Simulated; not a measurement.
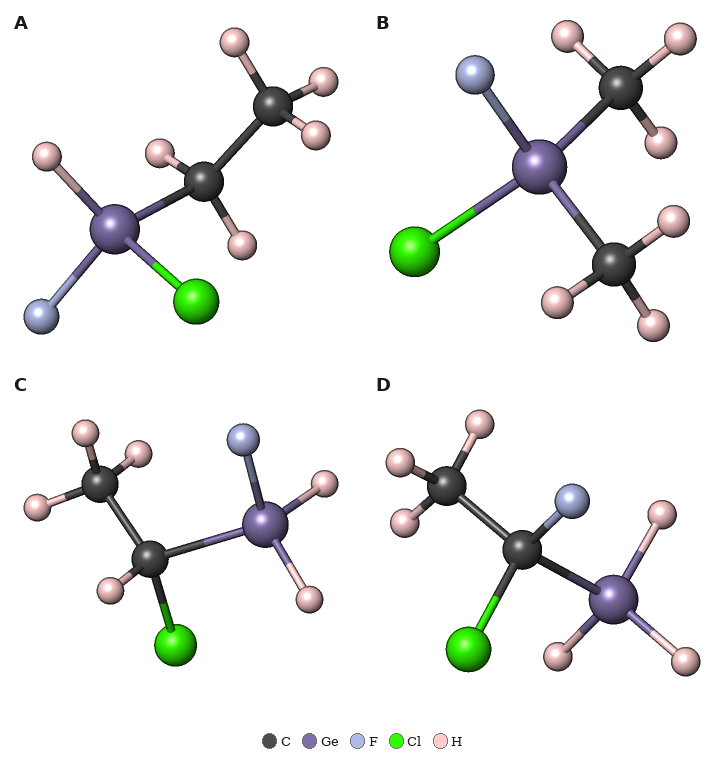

(Drawn from a calculation with the program.)

Match each picture to its SMILES.
(1) C[CH2][Ge@@H]([F])[Cl]
(2) C[C@@](F)(Cl)[GeH3]
(3) [CH3][Ge]([CH3])([F])[Cl]
(4) C[C@@H](Cl)[GeH2][F]

Answer. A is (1), B is (3), C is (4), D is (2).

Cost: 4 timed runs behind this took 12 to 15 s of wall time each, on 2 threads of AMD EPYC 7R13, plus one NVIDIA H100 GPU for 2 of the runs. Shared hosts and GPUs; development build.
